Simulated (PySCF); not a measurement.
# C2H7AlO (SMILES [CH3][Al]([CH3])[OH]) at 6 levels

Aim: a comparison of 6 runs (HF/STO-3G, HF/3-21G, B3LYP/6-31G*, B2PLYP/cc-pVDZ, wB97M-V/cc-pVDZ, SCS-MP2/cc-pVDZ) of C2H7AlO. The job is set up through a Python script.

The calculation is run with PySCF 2.14.0.

1 further run of the same task is left out (set aside as unsound or not needed).

## Step 1: The system as given

C2H7AlO: 11 atoms, total charge 0, spin state singlet. SMILES: `[CH3][Al]([CH3])[OH]`. Geometry: relaxed at PBE0-D4/def2-TZVP.

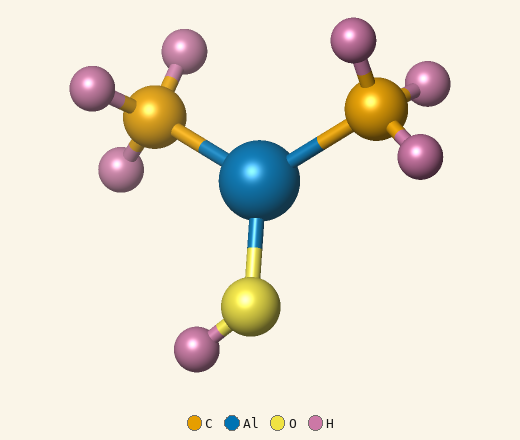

The structure, seen from a chosen angle (carbon amber, aluminium blue, oxygen yellow, hydrogen pink).

## Step 2: A single-point energy at HF/STO-3G (run 1)

calc.py

```python
from pyscf import gto, scf

molecule = gto.M(
    atom=[
    ('C', (-0.015900, 1.513700, -1.055700)),
    ('Al', (-0.229400, -0.242300, -0.246600)),
    ('C', (0.537500, -0.754200, 1.475800)),
    ('O', (-1.135900, -1.369900, -1.148400)),
    ('H', (1.037800, 1.807200, -1.105000)),
    ('H', (-0.523000, 2.283700, -0.464200)),
    ('H', (-0.425500, 1.548200, -2.067700)),
    ('H', (1.530400, -1.197100, 1.337200)),
    ('H', (-0.068800, -1.495100, 2.004500)),
    ('H', (0.667000, 0.108000, 2.136200)),
    ('H', (-1.308600, -2.259500, -0.845500)),
],
    spin=0,
    basis='sto-3g',
    verbose=4,
    charge=0,
    max_memory=1860,
)

mf = scf.RHF(molecule)
mf.conv_tol = 1e-10
mf.kernel()
if not mf.converged:
    mf = mf.newton().run(mf.mo_coeff, mf.mo_occ)

etot = mf.e_tot
print('E(%s) = %.9f' % ('HF', etot))
```

Run with:

```bash
OMP_NUM_THREADS=1 python calc.py
```

Output:

```text
PySCF version 2.14.0

[... 63 lines left out ...]
converged SCF energy = -391.814456682562
E(HF) = -391.814456683
```

It took 0.81 s on 1 thread of Intel Xeon at 2.70GHz, shared host; peak memory 0.1 GiB.

## Step 3: The energy at HF/3-21G (run 2)

input.xyz

```xyz
11
C2H7AlO
C     -0.015900     1.513700    -1.055700
Al    -0.229400    -0.242300    -0.246600
C      0.537500    -0.754200     1.475800
O     -1.135900    -1.369900    -1.148400
H      1.037800     1.807200    -1.105000
H     -0.523000     2.283700    -0.464200
H     -0.425500     1.548200    -2.067700
H      1.530400    -1.197100     1.337200
H     -0.068800    -1.495100     2.004500
H      0.667000     0.108000     2.136200
H     -1.308600    -2.259500    -0.845500
```

run.py

```python
from pyscf import gto

mol = gto.M(
    atom='input.xyz',
    basis='3-21g',
    verbose=4,
    max_memory=1860,
)

myscf = mol.RHF()
myscf.conv_tol = 1e-10
myscf.kernel()
if not myscf.converged:
    myscf = myscf.newton().run(myscf.mo_coeff, myscf.mo_occ)

e_tot = myscf.e_tot
print('E = %.10f Eh' % e_tot)
```

Run with:

```bash
OMP_NUM_THREADS=1 python run.py
```

Output:

```text
PySCF version 2.14.0

[... 65 lines left out ...]
converged SCF energy = -394.494141155461
E = -394.4941411555 Eh
```

Run time: 1.1 s. Hardware: 1 thread of Intel Xeon at 2.70GHz, shared host; peak memory 0.13 GiB.

Runs 3 to 5 aren't shown in full; the table further down has their settings and results.

## Step 4: A single-point energy at SCS-MP2/cc-pVDZ (run 6)

start.xyz

```xyz
11
C2H7AlO
C     -0.015900     1.513700    -1.055700
Al    -0.229400    -0.242300    -0.246600
C      0.537500    -0.754200     1.475800
O     -1.135900    -1.369900    -1.148400
H      1.037800     1.807200    -1.105000
H     -0.523000     2.283700    -0.464200
H     -0.425500     1.548200    -2.067700
H      1.530400    -1.197100     1.337200
H     -0.068800    -1.495100     2.004500
H      0.667000     0.108000     2.136200
H     -1.308600    -2.259500    -0.845500
```

calc.py

```python
from pyscf import gto, mp

mol = gto.Mole()
mol.atom = 'start.xyz'
mol.charge = 0
mol.max_memory = 1860
mol.verbose = 3
mol.basis = 'cc-pvdz'
mol.build()

mf = mol.RHF()
mf.conv_tol = 1e-10
mf.kernel()
if not mf.converged:
    mf = mf.newton().run(mf.mo_coeff, mf.mo_occ)

pt = mp.MP2(mf, frozen=8).run()
e_tot = mf.e_tot + 1.2 * pt.e_corr_os + pt.e_corr_ss / 3
print('E(%s) = %.9f' % ('SCS-MP2', e_tot))
```

Run with:

```bash
OMP_NUM_THREADS=1 python calc.py
```

Output:

```text
converged SCF energy = -396.662804815722
E(RMP2) = -397.212057164742  E_corr = -0.549252349019785
E(SCS-RMP2) = -397.210391665976  E_corr = -0.547586850253763
E(SCS-MP2) = -397.210391666
```

Wall time 2.5 s (1 thread of Intel Xeon at 2.70GHz, shared host); peak memory 0.23 GiB.

## Step 5: Overview of the runs

```tsv
run	level	integration grid	frozen core orbitals	energy (Eh)	dipole moment (D) of the reference	HOMO energy (eV)	LUMO energy (eV)	wall time
1	HF/STO-3G	–	–	-391.814457	1.08	-8.32	9.62	0.81 s
2	HF/3-21G	–	–	-394.494141	1.82	-10.57	3.04	1.1 s
3	B3LYP/6-31G* (spherical functions)	5	–	-398.143160	1.41	-7.14	0.06	19 s
4	B2PLYP/cc-pVDZ	5	8	-397.858422	1.40	-8.66	1.21	23 s
5	wB97M-V/cc-pVDZ	5	–	-398.048184	1.33	-9.72	1.82	2.3 min
6	SCS-MP2/cc-pVDZ	–	8	-397.210392	1.51	-10.66	2.89	2.5 s
```

## Step 6: What came out

```
                                          quantity          value
                               run 6: total energy  -397.21039 Eh
       run 6: dipole moment (Hartree–Fock density)         1.51 D
        run 6: HOMO energy (Hartree–Fock orbitals)      -10.66 eV
        run 6: LUMO energy (Hartree–Fock orbitals)        2.89 eV
      run 6: HOMO–LUMO gap (Hartree–Fock orbitals)       13.55 eV
run 6: correlation energy (8 core orbitals frozen)     -547.6 mEh
```

In words: Over runs 1, 2, 3, 4, 5 the dipole moment (its size) runs from 1.08 D (HF/STO-3G) to 1.82 D (HF/3-21G). Over runs 1, 2, 3, 4, 5 the HOMO–LUMO gap runs from 7.20 eV (B3LYP/6-31G*) to 17.93 eV (HF/STO-3G). The two ends differ in method and basis. Totals of different functionals can't be ranked against each other. In run 1 the basis is minimal, so the values are rough. All runs together took 3.1 min, the longest 2.3 min.
